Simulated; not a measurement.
# Simulated scanning tunnelling microscopy of two layers of 1T-VSeTe

Constant-current images of two layers of 1T-VSeTe, simulated with LDA, 24 × 24 k-points in the plane, at a sample bias of −1.5 V and +1.5 V. Heights count from the topmost atom.

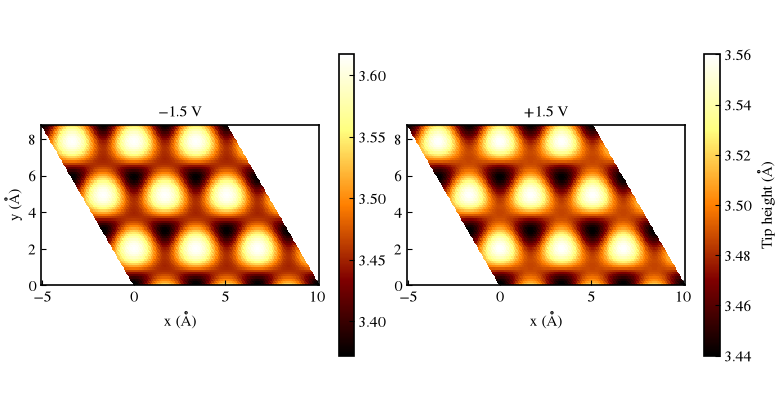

At −1.5 V, where electrons tunnel out of filled states of the sample, the tip stands highest over a Se atom of the outermost layer, and its height varies by 0.25 Å. At +1.5 V, where electrons tunnel into empty states of the sample, the tip stands highest over a Se atom of the outermost layer, and its height varies by 0.12 Å. Both polarities show the maximum at the same kind of site. The images rest on the density of states at the tip's centre (Tersoff–Hamann), without a real tip's shape or forces. Whether such a sheet can be made isn't tested here.

Run time: 2.9 min on 4 threads of Arm Neoverse V2, shared host (SCF and DOS, LDA, spin-polarised, VTeSe, 6 atoms, k-mesh 24×24×1, cutoff 420 eV).
